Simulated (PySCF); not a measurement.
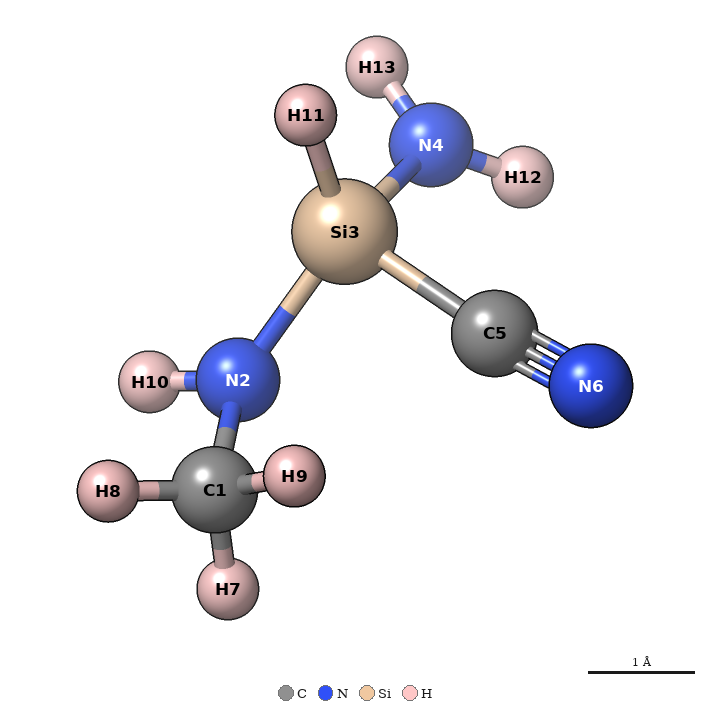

Orthographic view. Atoms fade into the background with distance from the viewer. Geometry: a frame of a GFN2-xTB molecular-dynamics simulation, not a minimum.

Write a Z-matrix (Å, degrees) in the order of the atom numbers, with these reference atoms: 2 to 1; 3 to 2, 1; 4 to 3, 2, 1; 5 to 3, 2, 1; 6 to 5, 2, 1; 7 to 1, 2, 3; 8 to 1, 7, 2; 9 to 1, 8, 7; 10 to 2, 1, 9; 11 to 3, 2, 10; 12 to 4, 3, 11; 13 to 4, 12, 3.

```
C  
N    1   1.482
Si   2   1.762   1   122.7
N    3   1.808   2   120.3   1   152.9
C    3   1.868   2    95.0   1    47.8
N    5   1.165   2   144.5   1    32.9
H    1   1.108   2   103.3   3  -134.6
H    1   1.088   7   106.4   2   119.8
H    1   1.083   8   113.5   7  -124.2
H    2   0.971   1   101.6   9  -164.2
H    3   1.432   2   124.4  10    67.1
H    4   1.006   3   124.1  11   135.2
H    4   1.036  12   117.0   3  -170.2
```

Time and hardware: the PBE0/pcSseg-1 NMR shielding run behind this (13 atoms in its input) needed 9.6 s of wall time on one thread of Arm Neoverse V2, with a peak memory of 0.77 GiB. The host was shared with other jobs, which can slow a run.
